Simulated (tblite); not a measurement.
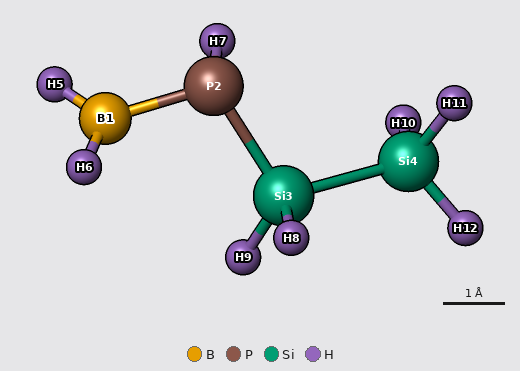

*The structure (ball-and-stick view, seen at a tilt; atoms are numbered from 1 in the order of the input).*

Bond lengths as drawn: B–H 1.19 Å, B–P 1.87 Å, H–P 1.39 Å, H–Si 1.46 to 1.47 Å, P–Si 2.20 Å and Si–Si 2.33 Å.

BSi2PH8: frequency calculation

BSi2PH8, computed with GFN1-xTB, R-SCC (tblite 0.8.0).

The geometry was optimised with GFN1-xTB.

## The input (script.py)
```python
import json
import numpy as np
from tblite.interface import Calculator
from tblite.interface import symbols_to_numbers
from ase.data import atomic_masses

symbols = list(map(str, np.loadtxt("geom.xyz", skiprows=2, usecols=0, dtype=str, ndmin=1)))
numbers = np.array(symbols_to_numbers(symbols))
positions = np.loadtxt("geom.xyz", skiprows=2, usecols=(1, 2, 3), ndmin=2) / 0.529177210903

tb = Calculator("GFN1-xTB", numbers, positions, charge=0, uhf=0)
tb.set("verbosity", 0)
tb.set("accuracy", 1)
res = tb.singlepoint()
h = 0.05  # bohr
n = positions.size
H, D = np.zeros((n, n)), np.zeros((n, 3))
for a in range(n):
    g, d = [], []
    for sign in (1, -1):
        x = positions.ravel().copy()
        x[a] += sign * h
        tb.update(x.reshape(-1, 3))
        y = tb.singlepoint()
        g.append(y.get('gradient').ravel())
        d.append(y.get('dipole'))
    H[a], D[a] = (g[0] - g[1]) / (2 * h), (d[0] - d[1]) / (2 * h)
mass = np.repeat(atomic_masses[numbers], 3)
H = (H + H.T) / 2 / np.sqrt(np.outer(mass, mass))
# project out translations and rotations
com = positions - atomic_masses[numbers] @ positions / atomic_masses[numbers].sum()
T = [np.tile(v, len(numbers)) for v in np.eye(3)] + [np.cross(com, v).ravel() for v in np.eye(3)]
U, sv, _ = np.linalg.svd((np.array(T) * np.sqrt(mass)).T)
Q = U[:, (sv > 1e-3 * sv.max()).sum():]
w, V = np.linalg.eigh(Q.T @ H @ Q)
freq = np.sign(w) * np.sqrt(np.abs(w)) * 5140.487
inten = (((Q @ V).T / np.sqrt(mass)) @ D) ** 2
inten = inten.sum(axis=1) * 974.88
print(f"E = {res.get('energy'):.8f} Eh, max gradient {np.abs(res.get('gradient')).max():.2e} Eh/bohr")
print("mode   frequency/cm^-1   IR/(km/mol)")
for i, (v, s) in enumerate(zip(freq, inten), 1):
    print(f"{i:4d} {v:14.2f} {s:14.3f}")
zpe = freq[freq > 0].sum() / 2 / 219474.63
print(f"imaginary modes: {(freq < -10).sum()}, zero-point energy {zpe:.6f} Eh = {zpe * 27.211386:.4f} eV")
out = {k: np.asarray(res.get(k)).tolist() for k in ("energy", "gradient", "charges", "dipole", "orbital-energies", "orbital-occupations")}
out.update(symbols=symbols, positions=(positions * 0.529177210903).tolist(), frequencies=freq.tolist(), intensities=inten.tolist(), zpe=zpe)
json.dump(out, open("results.json", "w"))
```

## File geom.xyz
```
12

B     -0.336814     2.802946     0.328969
P      0.693365     1.263649     0.584699
Si    -0.663408    -0.430389     0.203531
Si     0.548370    -2.331438    -0.369077
H      0.011819     3.681076    -0.388310
H     -1.271294     3.000357     1.033699
H      1.517073     1.274610    -0.540340
H     -1.396267    -0.589458     1.463846
H     -1.756070    -0.207122    -0.754424
H      1.247385    -2.229868    -1.651775
H      1.618273    -2.658655     0.575421
H     -0.212431    -3.575700    -0.486239
```

Launched with:
```bash
python script.py
```

## The program's output
```
E = -12.00826532 Eh, max gradient 2.18e-05 Eh/bohr
mode   frequency/cm^-1   IR/(km/mol)
   1          26.46          1.352
   2          56.02          0.023
   3          61.29          4.371
   4          92.09          3.519
   5         244.49          2.927
   6         280.61         76.083
   7         397.85         92.320
   8         462.96          5.548
   9         466.05          1.239
  10         531.30          2.625
  11         559.89         75.366
  12         593.64         18.924
  13         650.77        574.373
  14         717.31        382.532
  15         739.60         57.940
  16         803.67        132.657
  17         826.95        559.926
  18         869.48        219.527
  19         872.49        234.749
  20         876.53         66.876
  21         906.16        179.351
  22        1192.29        121.797
  23        2092.03        372.958
  24        2123.65        256.506
  25        2147.50        424.865
  26        2150.37        337.993
  27        2155.87        169.345
  28        2269.58        388.764
  29        2516.57        170.894
  30        2557.61        154.263
imaginary modes: 0, zero-point energy 0.068894 Eh = 1.8747 eV
```

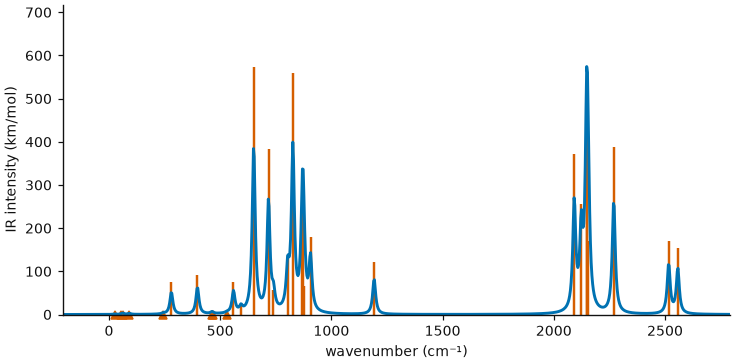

*Harmonic infrared spectrum, unscaled: sticks (degenerate modes added up, dark ones marked on the axis) with a Lorentzian envelope of 16 cm⁻¹ full width, scaled to the tallest stick.*

30 modes from 26 to 2558 cm⁻¹, none imaginary. The strongest line is at 651 cm⁻¹ (574 km/mol).

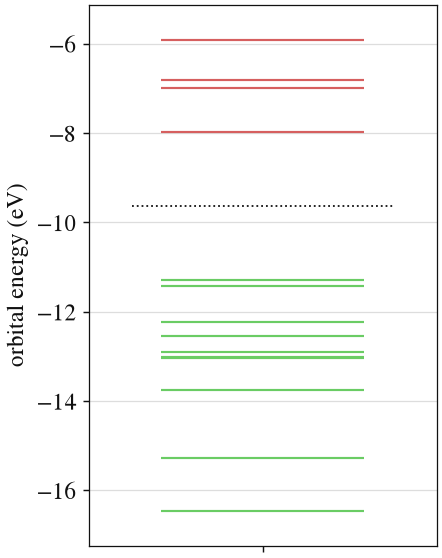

*Orbital energies near the frontier; the dotted line parts filled from empty levels, and levels within 0.02 eV of each other stand side by side.*

Highest filled −11.29 eV, lowest empty −7.97 eV, 3.32 eV apart.

## Key numbers

```csv
quantity,value
outcome,converged
total energy,−12.008265 hartree
basis functions,47
largest force,0.001 eV/Å
HOMO,−11.29 eV
LUMO,−7.97 eV
zero-point energy,0.068894 hartree
dipole moment,0.88 D
"wavenumbers, lowest and highest",26 and 2558 cm⁻¹
hardware,"1 thread of Intel Xeon @ 2.70GHz, 189 GiB of memory available, shared host"
wall time,0.92 s
peak memory,0.068 GiB
```

Settings chosen away from the usual ones: displacement. These settings are looser than, or depart from, a standard set-up, so the numbers are not reference values for this system.
